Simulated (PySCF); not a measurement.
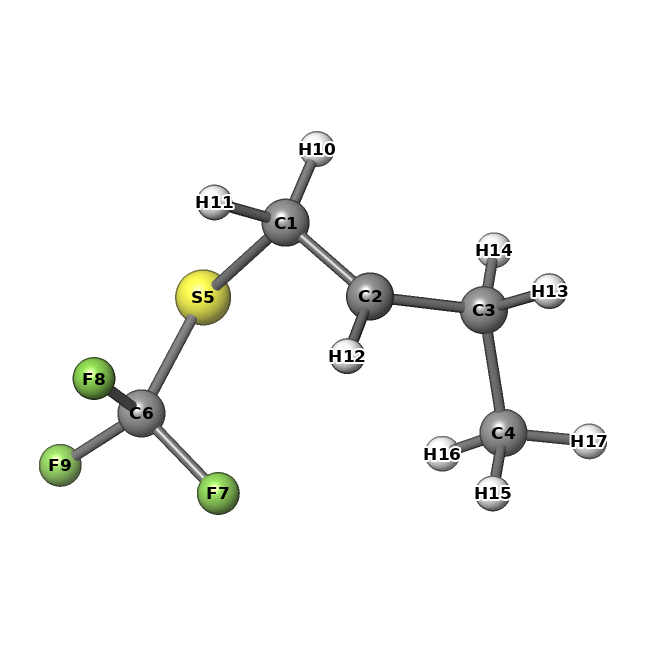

Charge 0, doublet. The geometry was computed by an optimisation with GFN2-xTB. No frequency run is at hand to confirm it as a minimum. Properties computed with UKS B3LYP, pcH-1 on C F H S, non-relativistic (PySCF 2.14.0).

Give the isotropic hyperfine couplings (Fermi-contact term alone) of C1, C2, C3, C4, S5, C6, F7, F8, F9, H10, H11, H12, H13, H14, H15, H16, H17.

```
atom  isotope  a_iso (MHz)
  C1      13C         −5.3
  C2      13C         74.6
  C3      13C        −25.7
  C4      13C         45.1
  S5      33S         34.3
  C6      13C         −6.6
  F7      19F          7.2
  F8      19F         −3.1
  F9      19F         55.5
 H10       1H         37.1
 H11       1H         18.6
 H12       1H        −51.2
 H13       1H         91.4
 H14       1H          2.4
 H15       1H         −1.7
 H16       1H         −2.8
 H17       1H          8.0
```

Timing: the PySCF run behind this (17 atoms in its input) took 3.5 min on one thread (processor not recorded).
